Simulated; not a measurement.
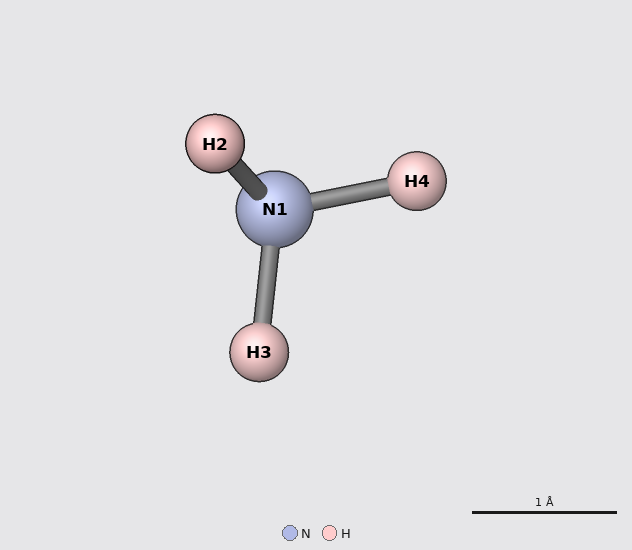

Orthographic view with a scale bar. Computed geometry: PBE0-D4/def2-TZVP optimisation.

Give an XYZ file in the frame of the picture: x to the right, y up, z towards the viewer, origin at the mean of the atomic positions.

```xyz
4
NH3
N   -0.12   0.08  -0.24
H   -0.53   0.54   0.56
H   -0.23  -0.91  -0.10
H    0.88   0.28  -0.22
```

Cost: the PBE0-D4/def2-TZVP relaxation behind this (4 atoms in its input) took 1.6 s of wall time on 2 threads of Arm Neoverse V1. The host was shared, and the program was a development build.
